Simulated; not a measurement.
# Single-point calculation, with input and output: B$_{4}$C

- system: B$_{4}$C (I4/mmm, 5 atoms in the cell)
- method: DFT PBE, scalar-relativistic, plane waves, PAW, spin-polarised

The structure was made by swapping elements on the sites of another compound; it need not be a known phase. It belongs to a series of runs on one base structure; here: SrGa4 type (I4/mmm, No. 139). Figures and captions count atoms from 1; the log counts them from 0 in places.

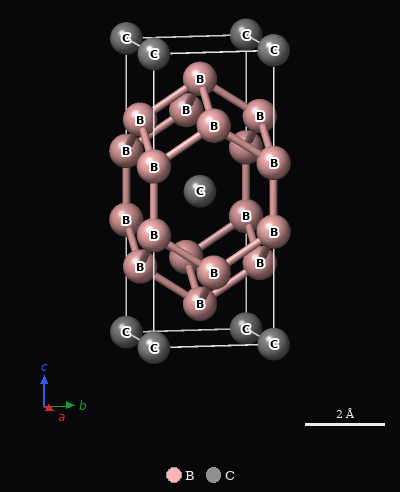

Fig. 1: The structure as given in the input (ball-and-stick view of the cell 2 times as large as that of the calculation, set on its symmetry axes, seen slightly off an axis).

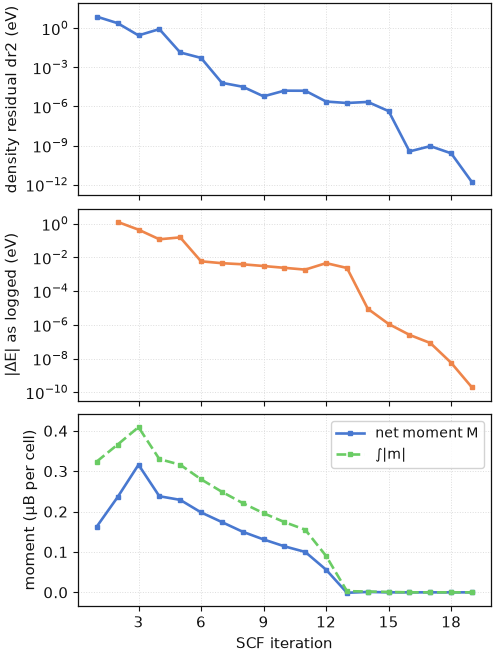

Fig. 2: Convergence of the self-consistent field: density residual dr2, size of the energy change and magnetic moment against the SCF iteration. The residual falls unevenly and jumps up by a factor of two or more 3 times on the way down. The net moment goes from 0.2 to 0.0 μB per cell, and ∫|m| falls to zero.

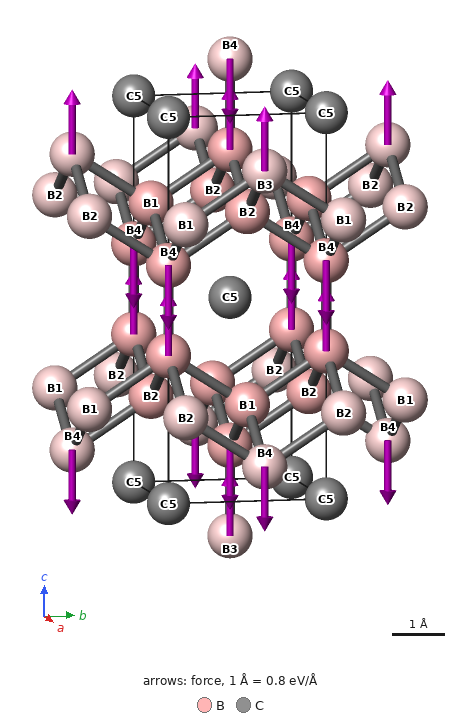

Fig. 3: Forces on the atoms as pink arrows (ball-and-stick view of the cell 2 times as large as that of the calculation, set on its symmetry axes, seen slightly off an axis; neighbours outside the cell are drawn fainter; atoms are numbered from 1 in the order of the input). The largest act on B3, B4 (1.01 eV/Å). The geometry is not a stationary point of this energy.

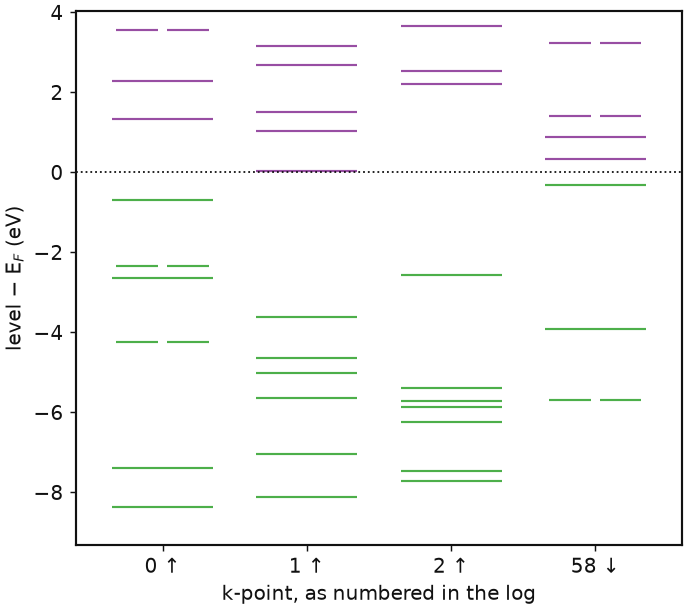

Fig. 4: Kohn–Sham levels near the Fermi level (dotted) at the few k-points that the log prints; levels within 0.02 eV of each other stand side by side. The system is metallic on the full mesh.

The input that produced these results follows, with the program's output.

The input:
```yaml
crystal:
  lattice:
    - [-1.5665194411, 1.5665194411, 3.7794562222]
    - [1.5665194411, -1.5665194411, 3.7794562222]
    - [1.5665194411, 1.5665194411, -3.7794562222]
  atoms:
    - { symbol: B, position: [0.75, 0.25, 0.5] }
    - { symbol: B, position: [0.25, 0.75, 0.5] }
    - { symbol: B, position: [0.38299, 0.38299, 0.0] }
    - { symbol: B, position: [0.61701, 0.61701, 0.0] }
    - { symbol: C, position: [0.0, 0.0, 0.0], spin: 1.0 }
basis:
  ecutwfc: 420
kpoints:
  mp_grid: { grid: [8, 8, 8] }
hamiltonian:
  xc: pbe
scf:
  occupations: { method: gaussian, width: 0.1 }
  lower_state_search: "off"
output:
  forces: true
  stress: true
  eigenvalues: true
  populations: true
magnetization:
  spin_polarized: true
```

Launch command:
```bash
dft run input.yaml --threads 1 --pin off --max-ram 2560MiB --backend cpu --events-out ev --progress --plain --runs-dir out
```

Log:
```
Engine: dft, x86_64-unknown-linux-gnu
Pseudopotentials: kind: paw
Pseudopotential: B, paw, valence charge 3, recommended cutoff 420 eV (normal), B.paw
Pseudopotential: C, paw, valence charge 4, recommended cutoff 420 eV (normal), C.paw
Functional definition: PBE
  parameter kappa = 0.804
  parameter beta = 0.06672455060314922
  exchange = pbe_x(kappa = kappa, mu = beta*pi^2/3)
  correlation = pbe_c(beta = beta)
Crystal: 5 atoms, lattice volume = 37.099 Å³
Basis set: ecut = 420 eV, 761 PW (Γ), exchange–correlation on 60×60×60 points (8 copies of the dense FFT grid, shifted against one another)
Bands: 14, of which v1, the nominal top of the filled ones, is band 8 counted from 1 (7 counted from 0)
Symmetry: 16 space group operations
Space group: I4/mmm (ITA 139), of the structure as read, at distance tolerance 3.3e-5 Å
Magnetic group: BNS 139.531 (UNI 1191), of the structure as read, at distance tolerance 3.3e-5 Å
k-points: 59 of 512
Non-local potential: B, projectors of the file, l = 0: 2, l = 1: 2, l = 2: 1
Non-local potential: C, projectors of the file, l = 0: 2, l = 1: 2, l = 2: 1
PAW form: soft (Blöchl's): semilocal exchange-correlation on the pseudo side does not see the compensation charge
PAW one-centre angular grid: B, 110 points (default); XC on 64 Gauss nodes
PAW one-centre angular grid: C, 110 points (default); XC on 64 Gauss nodes
Starting moments: Σ|m| = 1 μB on 1 of 5 sites
Initial wavefunctions: pseudopotential atomic-orbital guess
Functional: x = pbe(κ = 0.804, μ = 0.2195149727645171), c = pbe(β = 0.06672455060314922)
SCF iter   1: F=—  HF=-868.302044 eV  |F-HF|=—  |Δ(HF+E_count)|=         —  Δρ=7.15e-2 (↑7.15e-2 ↓4.21e-2)  dr2=7.75e0  dr2_m=1.89e-1  M=0.163 μB ∫|m|=0.324 μB  β_m=0.30  ethr=3.10e-3  ⟨swp⟩=4.9  Hψ=8208  notcnv=0
preconditioner: auto → Kerker (q_TF=auto, 2.371 Å⁻¹)  [metal: Δε(μ)=0.005 eV  Ē_g=10.851 eV  σ=0.100 eV  W_gap=0.03  n_scr=10 (ndim 8)  ℏωp=24.4 eV  f_vac=0.000  D(μ)=0.57/eV (n_scr^D=2)]
spin=Collinear: Kerker preconditioning applied to the charge; magnetization (m = ρ↑ − ρ↓) channel mixes plain (no charge-response kernel on spin).
SCF iter   2: F=—  HF=-867.012928 eV  |F-HF|=—  |Δ(HF+E_count)|=    1.29e0  Δρ=4.05e-2 (↑4.05e-2 ↓2.52e-2)  dr2=2.45e0  dr2_m=7.02e-2  M=0.236 μB ∫|m|=0.366 μB  β_m=0.30  ethr=3.10e-3  ⟨swp⟩=2.6  Hψ=3740  notcnv=0  defer=150
SCF iter   3: F=—  HF=-866.565444 eV  |F-HF|=—  |Δ(HF+E_count)|=   4.47e-1  Δρ=1.96e-2 (↑1.27e-2 ↓1.96e-2)  dr2=2.83e-1  dr2_m=1.95e-2  M=0.316 μB ∫|m|=0.409 μB  β_m=0.30  ethr=3.10e-3  ⟨swp⟩=2.3  Hψ=2919  notcnv=0  defer=156
SCF iter   4: F=—  HF=-866.685696 eV  |F-HF|=—  |Δ(HF+E_count)|=   1.20e-1  Δρ=2.47e-2 (↑2.47e-2 ↓1.26e-2)  dr2=8.55e-1  dr2_m=2.45e-2  M=0.238 μB ∫|m|=0.330 μB  β_m=0.30  ethr=1.77e-3  ⟨swp⟩=2.1  Hψ=3726  notcnv=0  defer=149
SCF iter   5: F=—  HF=-866.529702 eV  |F-HF|=—  |Δ(HF+E_count)|=   1.56e-1  Δρ=7.99e-3 (↑7.99e-3 ↓4.68e-3)  dr2=1.39e-2  dr2_m=1.25e-2  M=0.229 μB ∫|m|=0.316 μB  β_m=0.30  ethr=1.77e-3  ⟨swp⟩=2.4  Hψ=2758  notcnv=0  defer=148
SCF iter   6: F=—  HF=-866.535636 eV  |F-HF|=—  |Δ(HF+E_count)|=   5.93e-3  Δρ=6.69e-3 (↑6.69e-3 ↓4.34e-3)  dr2=5.31e-3  dr2_m=9.96e-3  M=0.198 μB ∫|m|=0.280 μB  β_m=0.30  ethr=8.69e-5  ⟨swp⟩=1.1  Hψ=2099  notcnv=0  defer=143
SCF iter   7: F=—  HF=-866.540211 eV  |F-HF|=—  |Δ(HF+E_count)|=   4.58e-3  Δρ=4.81e-3 (↑4.79e-3 ↓4.81e-3)  dr2=6.52e-5  dr2_m=7.81e-3  M=0.174 μB ∫|m|=0.249 μB  β_m=0.30  ethr=3.32e-5  ⟨swp⟩=1.7  Hψ=1877  notcnv=0  defer=143
SCF iter   8: F=—  HF=-866.544153 eV  |F-HF|=—  |Δ(HF+E_count)|=   3.94e-3  Δρ=4.35e-3 (↑4.29e-3 ↓4.35e-3)  dr2=3.27e-5  dr2_m=6.34e-3  M=0.150 μB ∫|m|=0.221 μB  β_m=0.30  ethr=4.07e-7  ⟨swp⟩=2.0  Hψ=2525  notcnv=0  defer=143
SCF iter   9: F=—  HF=-866.547263 eV  |F-HF|=—  |Δ(HF+E_count)|=   3.11e-3  Δρ=3.90e-3 (↑3.82e-3 ↓3.90e-3)  dr2=6.00e-6  dr2_m=5.06e-3  M=0.131 μB ∫|m|=0.196 μB  β_m=0.30  ethr=2.04e-7  ⟨swp⟩=2.1  Hψ=2477  notcnv=0  defer=143
SCF iter  10: F=—  HF=-866.549694 eV  |F-HF|=—  |Δ(HF+E_count)|=   2.43e-3  Δρ=3.51e-3 (↑3.51e-3 ↓3.37e-3)  dr2=1.63e-5  dr2_m=4.03e-3  M=0.114 μB ∫|m|=0.174 μB  β_m=0.30  ethr=3.75e-8  ⟨swp⟩=2.5  Hψ=2580  notcnv=0  defer=143
Mixer restart at iter 10: flushing history
spin-set hold released at iteration 10 (site moments contracting): the magnetisation degrees of freedom join the quasi-Newton model from the next iteration; the mixer history was flushed
SCF iter  11: F=—  HF=-866.551592 eV  |F-HF|=—  |Δ(HF+E_count)|=   1.90e-3  Δρ=3.12e-3 (↑3.12e-3 ↓2.98e-3)  dr2=1.61e-5  dr2_m=3.16e-3  M=0.100 μB ∫|m|=0.155 μB  β_m=0.28  ethr=3.75e-8  ⟨swp⟩=2.4  Hψ=2561  notcnv=0  defer=143
SCF iter  12: F=—  HF=-866.556211 eV  |F-HF|=—  |Δ(HF+E_count)|=   4.62e-3  Δρ=1.79e-3 (↑1.79e-3 ↓1.77e-3)  dr2=2.39e-6  dr2_m=1.08e-3  M=0.056 μB ∫|m|=0.090 μB  β_m=0.71  ethr=3.75e-8  ⟨swp⟩=3.1  Hψ=3379  notcnv=0  defer=143
SCF iter  13: F=—  HF=-866.558595 eV  |F-HF|=—  |Δ(HF+E_count)|=   2.38e-3  Δρ=1.40e-4 (↑1.38e-4 ↓1.40e-4)  dr2=1.85e-6  dr2_m=5.93e-6  M=-0.001 μB ∫|m|=0.003 μB  β_m=0.81  ethr=1.49e-8  ⟨swp⟩=3.5  Hψ=3632  notcnv=0  defer=143
SCF iter  14: F=—  HF=-866.558604 eV  |F-HF|=—  |Δ(HF+E_count)|=   9.03e-6  Δρ=6.37e-5 (↑6.37e-5 ↓4.19e-5)  dr2=2.23e-6  dr2_m=6.57e-7  M=0.001 μB ∫|m|=0.002 μB  β_m=0.87  ethr=1.15e-8  ⟨swp⟩=2.0  Hψ=2692  notcnv=0  defer=143
SCF iter  15: F=—  HF=-866.558605 eV  |F-HF|=—  |Δ(HF+E_count)|=   1.13e-6  Δρ=2.85e-5 (↑2.06e-5 ↓2.85e-5)  dr2=4.40e-7  dr2_m=1.48e-7  M=0.000 μB ∫|m|=0.001 μB  β_m=0.83  ethr=1.15e-8  ⟨swp⟩=2.2  Hψ=2434  notcnv=0  defer=143
iter 16 did not close the SCF: its close was put off for a magnetic moment that had not settled (scf_convergence_deferred on its scf_iter line)
SCF iter  16: F=-866.558605 eV  HF=-866.558605 eV  |F-HF|=4.36e-8  |Δ(HF+E_count)|=   2.55e-7  Δρ=1.01e-5 (↑1.01e-5 ↓9.59e-6)  dr2=3.57e-10  dr2_m=3.29e-8  M=0.000 μB ∫|m|=0.000 μB  β_m=0.91  ethr=6.25e-10  ⟨swp⟩=7.7  Hψ=7715  notcnv=0
iter 17 did not close the SCF: its close was put off for a magnetic moment that had not settled (scf_convergence_deferred on its scf_iter line)
SCF iter  17: F=-866.558605 eV  HF=-866.558605 eV  |F-HF|=2.34e-9  |Δ(HF+E_count)|=   8.37e-8  Δρ=2.82e-6 (↑2.82e-6 ↓2.58e-6)  dr2=9.10e-10  dr2_m=2.32e-9  M=0.000 μB ∫|m|=0.000 μB  β_m=0.96  ethr=2.23e-12  ⟨swp⟩=1.0  Hψ=5544  notcnv=0
iter 18 did not close the SCF: its close was put off for a magnetic moment that had not settled (scf_convergence_deferred on its scf_iter line)
SCF iter  18: F=-866.558605 eV  HF=-866.558605 eV  |F-HF|=8.25e-11  |Δ(HF+E_count)|=   5.59e-9  Δρ=7.50e-7 (↑7.50e-7 ↓5.05e-7)  dr2=2.55e-10  dr2_m=9.82e-11  M=0.000 μB ∫|m|=0.000 μB  β_m=0.98  ethr=2.23e-12  ⟨swp⟩=1.0  Hψ=4831  notcnv=0
SCF iter  19: F=-866.558605 eV  HF=-866.558605 eV  |F-HF|=1.14e-13  |Δ(HF+E_count)|=  1.92e-10  Δρ=7.16e-8 (↑7.16e-8 ↓3.65e-8)  dr2=1.55e-12  dr2_m=8.19e-13  M=0.000 μB ∫|m|=0.000 μB  ethr=1.60e-12  ⟨swp⟩=1.0  Hψ=4565  notcnv=0
the search or the solves at the SCF's close seem to have found levels that the self-consistency loop had missed (the run counts 1). By its estimate they hold under 1e-12 electrons; where the run keeps them, the occupations were computed again with them
WARN: the starting moments were not kept: the SCF closed with an absolute magnetisation of 1.1e-6 μB, where they sum to 1 μB in size (1 site). That is at most 0.1 of that sum. Measured as dr2_m measures the in/out step, that magnetisation stands 9.0e-13 eV from none, at or under the dr2_threshold of 1.0e-7 eV: it is no larger than a step whose dr2_m would equal this threshold. The system may hold no moment; this SCF shows only that its start led to no more than that. To try another start: raise the starting moments (crystal.atoms[].spin, magnetization.per_species, magnetization.initial_magnetization, or on a non-collinear deck that types none of these the spinor_matrix: blocks that start its atoms; where the total moment is fixed, keep their sum and leave initial_magnetization as it is; typed ones take the place of any that the run laid by itself, positive ones on a crystal's lanthanoids without a Hubbard term where scf.initial_density.shell_occupations: [] is typed) or, if the notice of its spin-set hold's release reads "site moments contracting" or "site moments show no strong build", lengthen the hold (scf.mixing.spin_hold: { on: { confirm: 4 } }). Each may lead to a state that holds a moment. A second SCF, from the converged charge density, with the starting moments and any scf.initial_density.shell_occupations laid on it anew, would have followed, and was not run: the deck does not ask for one (magnetization.retry_lost_moments is false, the default). To let it run, set magnetization.retry_lost_moments: true and run the deck again, where that key's refused combinations let it; where memory then withholds it, that run's warning says so.
SCF 1 converged in 19 iterations: F = -866.558605 eV  dr2 = 1.55e-12
  greatest PAW one-centre occupation: 0.788 electrons in one spin orbital (limit 2), on the C atom at site 4 (counted from 0), in its partial waves of l = 0
SCF converged after 19 iterations
Magnetization: 0.0000 μB (8.0000 up, 8.0000 down)
Absolute magnetization: 0.0000 μB (∫|ρ↑−ρ↓|, with the PAW one-centre terms)
Spin contamination: 0.0000 ħ² per cell (⟨S²⟩ above its minimum at these occupations)
Per-site moments (μB) at R_I (Å): [(1.0088334906875977e-8, 0.7677965182674797), (1.0088334883179496e-8, 0.7677965182674797), (6.5448976125545905e-9, 0.7296863847233762), (6.5448975755296885e-9, 0.7296863847233762), (6.928537921254396e-7, 0.9839876518163276)]
Free energy (F): -866.558605 eV
Harris-Foulkes:  -866.558605 eV  (|F-HF|=1.14e-13)
Internal energy: -866.553131 eV  (E = F + TS)
E sigma→0 (E₀):  -866.555868 eV
Entropy (-TS):   -0.005474 eV (-1.095 meV/atom)
Fermi energy:    9.714210 eV
--- Per-component energies (eV) ---
  E_band       = 52.142056
  E_kinetic    = 260.423025
  E_local      = -93.939909  (includes V_loc(G=0)·N_el)
  E_nonlocal   = 74.521353
  E_hartree    = 14.967514
  E_xc         = -171.107917
  E_vxc        = -205.029773  (∫ρ·V_xc dr)
  E_paw        = -410.630262  (= ΣΔE_a)
  E_vpaw       = -13.767660  (= ΣTr[D̂ρ^β])
  E_aug_tail   = -0.000010  (compensation charges beyond the density's cutoff)
  E_ewald      = -540.786926
  E_smearing   = -0.005474  (= −TS)
  E_closure    = -0.000000  (closes the sum)
  Σ components = -866.558605   (vs F -866.558605, Δ=0.00e0)
--- Forces (eV/Å), atoms counted from 1 ---
  atom   1  B      0.00000000     0.00000000     0.00000000
  atom   2  B      0.00000000     0.00000000     0.00000000
  atom   3  B     -0.00000000     0.00000000     1.01492421
  atom   4  B     -0.00000000     0.00000000    -1.01492421
  atom   5  C      0.00000000     0.00000000    -0.00000000
  max |Σ_I F_I| component: 2.22e-16 eV/Å
--- Stress (GPa, compression-positive) ---
      -29.674435       0.000000       0.000000
        0.000000     -29.674435       0.000000
       -0.000000       0.000000       7.126599
  P = ⅓ Tr σ = -17.4074 GPa (-174.074 kbar)
--- Band table (eV; the first three rows and the last of 118) ---
  k-point 0 ↑: bands = ["-6.4297", "1.3467", "2.3150", "5.4698", "5.4698", "7.0697", "7.3663", "7.3663", "9.0126", "11.0452", "11.9875", "13.2714", "13.2714", "17.9303"]
  k-point 1 ↑: bands = ["-6.0464", "1.6001", "2.6767", "4.0838", "4.6981", "5.0808", "6.1048", "9.7459", "10.7398", "11.2131", "12.3882", "12.8859", "14.2214", "17.7982"]
  k-point 2 ↑: bands = ["-4.9025", "1.9892", "2.2465", "3.4649", "3.8547", "4.0113", "4.3288", "7.1453", "11.9243", "12.2408", "13.3842", "15.2414", "16.7010", "17.4874"]
  k-point 58 ↓: bands = ["-4.5298", "-4.0694", "4.0295", "4.0295", "5.8106", "9.3987", "10.0488", "10.5922", "11.1129", "11.1129", "12.9503", "12.9503", "13.7836", "14.9379"]
--- Löwdin populations: 5 sites ---
  site symbol       q [e]    m [muB]
     0      B      2.8605    -0.0000
     1      B      2.8605    -0.0000
     2      B      3.1351     0.0000
     3      B      3.1351     0.0000
     4      C      3.9295     0.0000
  spilling = 0.004959 (of n_electrons = 16.000000)
```

File populations.tsv:
```
# site	symbol	l	j	q_up	q_dn
# orbitals = lowdin
# n_electrons = 16.000000
# spilling = 0.004959
0	B	0_2S	-	0.337725	0.337725
0	B	1_2P	-	1.092530	1.092530
1	B	0_2S	-	0.337725	0.337725
1	B	1_2P	-	1.092530	1.092530
2	B	0_2S	-	0.359169	0.359169
2	B	1_2P	-	1.208359	1.208359
3	B	0_2S	-	0.359169	0.359169
3	B	1_2P	-	1.208359	1.208359
4	C	0_2S	-	0.897716	0.897716
4	C	1_2P	-	1.067043	1.067042
```

Results in brief:

| quantity | value |
| --- | --- |
| outcome | converged |
| space group (tolerance 0.01 Å) | I4/mmm (139) |
| electrons treated | 16 |
| free energy | −866.5586 eV |
| Fermi energy | 9.714 eV |
| gap on the k-point mesh | none (metallic) |
| net moment of the cell | 0.00 μB |
| integrated absolute moment | 0.00 μB |
| pressure | −17.41 GPa |
| largest force (length of the vector) | 1.015 eV/Å |
| hardware | 1 thread of Intel Xeon @ 2.50GHz (Skylake/Cascade Lake), 189 GiB of memory available, shared host |
| wall time | 31 s (CPU time 18 s; the host was busy) |
| peak memory | 0.36 GiB |

The program warns: some starting moments were not kept.
